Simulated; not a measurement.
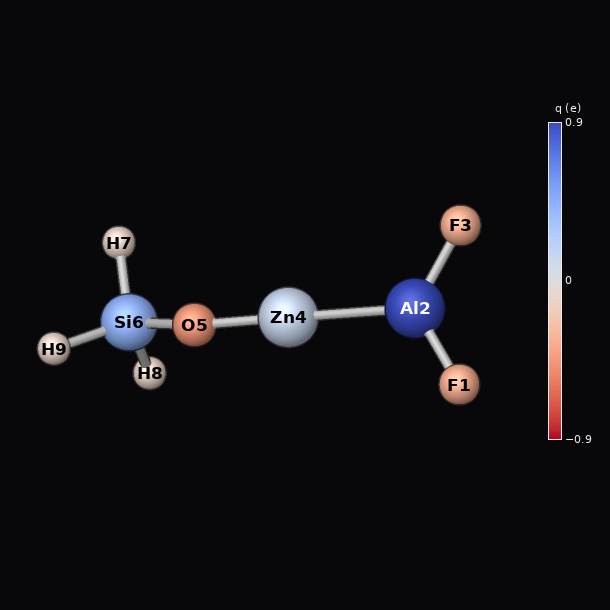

Atoms are coloured by their Mulliken charges. The computed structure is the end point of a PBE0-D4/def2-TZVP optimisation. Method: RKS B3LYP-D4/def2-TZVPP.

Which atom carries the highest charge (most positive or least negative)?

Al2 (0.90 e).

And the lowest?

O5 (−0.46 e).

List the Mulliken charges.

```csv
atom,value (e)
F1,−0.35
Al2,0.90
F3,−0.35
Zn4,0.12
O5,−0.46
Si6,0.41
H7,−0.10
H8,−0.10
H9,−0.09
```

Mulliken values depend strongly on the basis set and can even reverse the polarity of a bond.

Cost: the B3LYP-D4/def2-TZVPP single point behind this (9 atoms in its input) took 2.4 s on one NVIDIA H100 GPU, with 2 threads of AMD EPYC 7R13. The host and GPU were shared, and the program was a development build.
